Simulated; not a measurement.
# Calculations on CH5OSe

Part 1: Relaxation

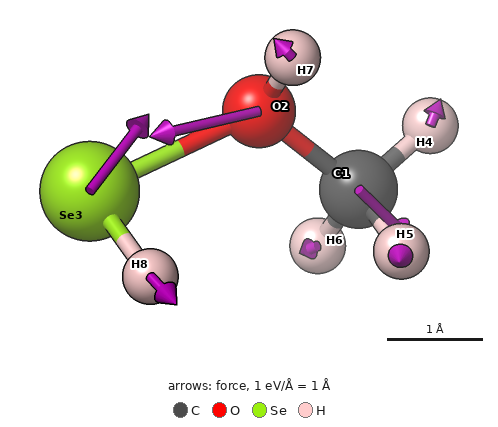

Starting geometry of CH$_{5}$OSe (charge +1) with the computed forces as purple arrows. The picture is a ball-and-stick view, seen from a free direction.

The run was meant to prepare an end point of a later path (torsion) calculation, from a guessed geometry; whether the relaxed structure still is that end point isn't judged here.

Method: RKS B3LYP-D4/def2-SVP.

The input:
```yaml
crystal:
  periodic: [false, false, false]
  atoms:
    - { symbol: C, position_ang: [-0.46831, 0.763, -0.27984] }
    - { symbol: O, position_ang: [0.78038, 0.0599, -0.13611] }
    - { symbol: Se, position_ang: [1.03214, -1.27151, 1.39343] }
    - { symbol: H, position_ang: [-0.30934, 1.56572, -1.00281] }
    - { symbol: H, position_ang: [-1.27568, 0.11116, -0.61591] }
    - { symbol: H, position_ang: [-0.71754, 1.19942, 0.6862] }
    - { symbol: H, position_ang: [1.04581, -0.32914, -0.9914] }
    - { symbol: H, position_ang: [-0.08745, -2.09855, 0.94644] }
total_charge: 1
basis:
  gaussian: { orbitals: def2-SVP }
hamiltonian:
  xc: b3lyp
  dispersion: d4
relax:
  f_tol: 0.015
  max_steps: 40
```

Launched with:
```bash
dft run input.yaml --threads 1 --pin off --max-ram 2048MiB --backend cpu --events-out ev --progress --plain --runs-dir out
```

### Is this structure relaxed? If not, where do the atoms go?

It isn't relaxed: the largest force vector, on O2, is 1.38 eV/Å. The final displacements follow the starting forces only in part (cosine between the two patterns 0.52). The largest move after the best rigid fit is that of O2, 0.11 Å. By element the largest moves are O 0.11 Å, H 0.08 Å, Se 0.07 Å, C 0.05 Å. Some distances before and after: O2–Se3 2.043 → 1.921 Å, C1–O2 1.440 → 1.483 Å, Se3–H8 1.462 → 1.485 Å, C1–H4 1.092 → 1.098 Å. Bond angles that change, for instance: C1–O2–H7 110.0° → 114.7°, C1–O2–Se3 120.0° → 123.5°, O2–C1–H5 112.4° → 109.1°. The energy falls by 0.126 eV in 7 accepted moves (8 points after the start). Largest force component: 1.1 eV/Å at the start, 0.0025 eV/Å at the end. The line search rejected the trial step at point 3 of the run, counted from 0.

Part 2: Relaxation

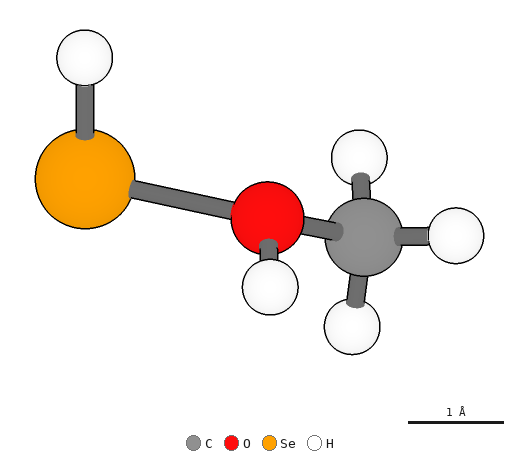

This is the input geometry for a relaxation of CH₅OSe (charge +1). A ball-and-stick model, seen from a free direction.

The run was meant to prepare an end point of a later path (torsion) calculation, from a guessed geometry; whether the relaxed structure still is that end point isn't judged here.

Level of theory: RKS B3LYP-D4/def2-SVP.

The input:
```yaml
crystal:
  periodic: [false, false, false]
  atoms:
    - { symbol: C, position_ang: [-0.46831, 0.763, -0.27984] }
    - { symbol: O, position_ang: [0.78038, 0.0599, -0.13611] }
    - { symbol: Se, position_ang: [1.03214, -1.27151, 1.39343] }
    - { symbol: H, position_ang: [-0.30934, 1.56572, -1.00281] }
    - { symbol: H, position_ang: [-1.27568, 0.11116, -0.61591] }
    - { symbol: H, position_ang: [-0.71754, 1.19942, 0.6862] }
    - { symbol: H, position_ang: [1.04581, -0.32914, -0.9914] }
    - { symbol: H, position_ang: [2.16808, -0.53093, 1.93974] }
total_charge: 1
basis:
  gaussian: { orbitals: def2-SVP }
hamiltonian:
  xc: b3lyp
  dispersion: d4
relax:
  f_tol: 0.015
  max_steps: 40
```

Command:
```bash
dft run input.yaml --threads 1 --pin off --max-ram 2048MiB --backend cpu --events-out ev --progress --plain --runs-dir out
```

Where does the relaxation end?

After 7 accepted moves (8 points after the start) the energy has fallen by 2.69 kcal/mol. The largest force component goes from 0.92 to 0.0013 eV/Å. The line search rejected the trial step at point 3 of the run, counted from 0. The atom that moves furthest after the best rigid fit is H8 (0.16 Å). Largest moves by element: H 0.16 Å, Se 0.11 Å, O 0.07 Å, C 0.03 Å. Near-neighbour distances that change, for instance: O2–Se3 2.043 → 1.933 Å, C1–O2 1.440 → 1.484 Å, Se3–H8 1.462 → 1.482 Å, C1–H6 1.089 → 1.095 Å. Bond angles that change, for instance: C1–O2–H7 110.0° → 113.6°, O2–C1–H5 112.4° → 109.4°, O2–Se3–H8 92.6° → 90.3°. Cost: 31 s on 1 thread of Arm Neoverse V1 (shared host), peak memory 0.17 GiB.

Final geometry:

```xyz
8

C    -0.4841    0.7704   -0.2554
O     0.7742   -0.0069   -0.1278
Se    1.0251   -1.3030    1.2843
H    -0.2844    1.5337   -1.0185
H    -1.3012    0.0968   -0.5427
H    -0.6530    1.2266    0.7256
H     1.1310   -0.3171   -0.9839
H     2.0478   -0.4329    1.9118
```

After the run, drawn alike:

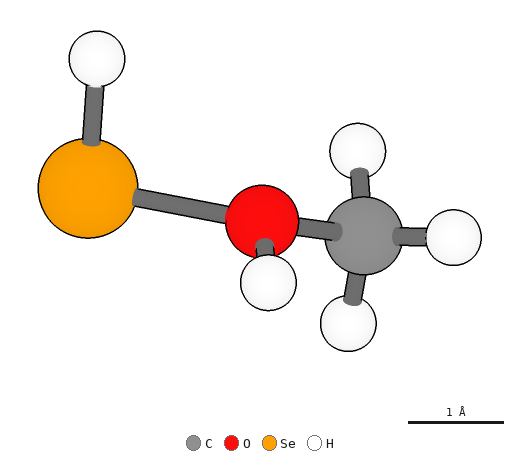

Part 3: Path

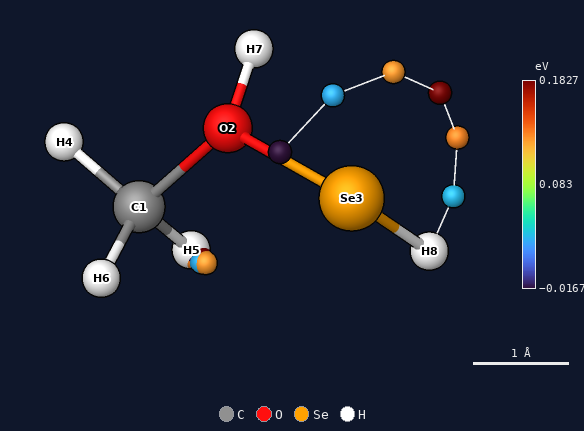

A nudged-elastic-band calculation for CH$_{5}$OSe (charge +1). Images are numbered from 0 (start) to 6 (end). The start is drawn whole; smaller spheres mark the moving atoms (H) in the later images, joined by lines and coloured by the energy of the image relative to the start. The picture is a ball-and-stick view, seen at a tilt.

Theory: RKS B3LYP-D4/def2-SVP. Run with 5 movable images; climbing image; force threshold 0.03 eV/Å; iteration limit 60; starting path through a guess of the saddle point.

Question: Describe the path and its energy.

Answer: The motion is a rotation about the O2–Se3 bond by about 185°. No bond forms or breaks between the ends. Among the angles between lasting bonds that change up to the highest image: C1–O2–Se3 123.5° → 117.3°, C1–O2–H7 114.7° → 111.7°. Forward barrier 0.183 eV, backward barrier 0.199 eV, with image 3 at the top; the reaction energy is −0.017 eV. The band converged in 8 iterations, with a climbing image at the top.
